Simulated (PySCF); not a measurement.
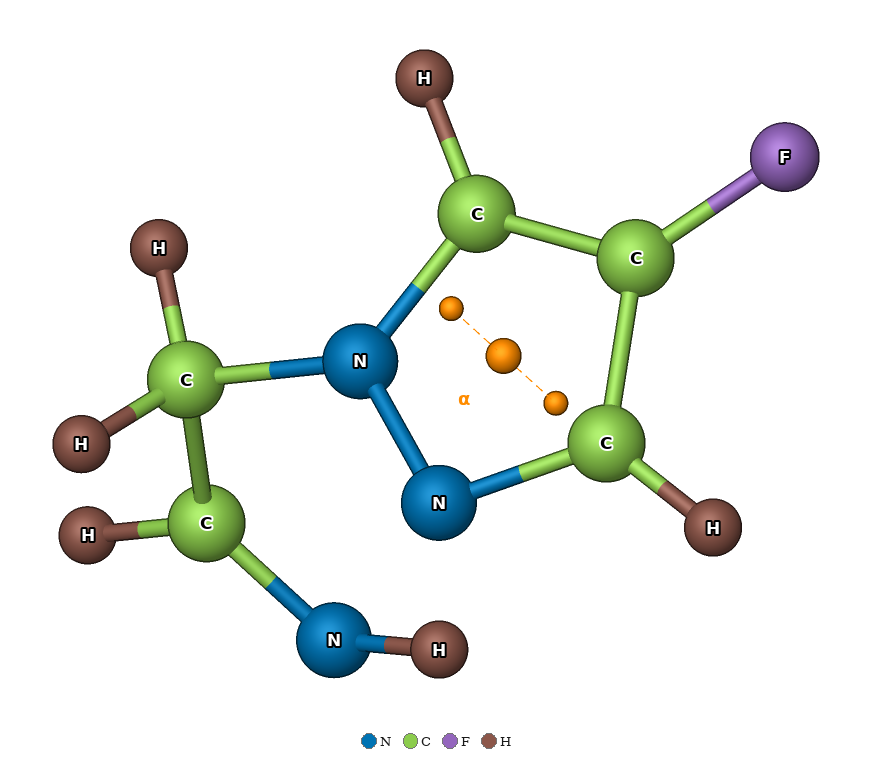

The small points mark where nucleus-independent chemical shifts (NICS) were computed: at the centre of each lettered ring and 1 Å above and below it. Geometry: a frame of a GFN2-xTB molecular-dynamics simulation, not a minimum. Method: GIAO PBE0/pcSseg-1 NMR shielding, non-relativistic, gas phase (PySCF 2.14.0).

Give NICS(0), NICS(1) and the out-of-plane component NICS(1)zz for each ring (means of the two sides).

```
ring  members  NICS(0)  NICS(1)  NICS(1)zz
   α     C3N2    −14.5    −11.2      −28.7
```

Values in ppm.

What do the values say about the ring currents?

Answer. Ring α: diatropic, as in an aromatic ring. NICS is one index among several.

Run time: the PBE0/pcSseg-1 NMR shielding run behind this (15 atoms in its input) took 54 s (wall time) on one thread (processor not recorded).
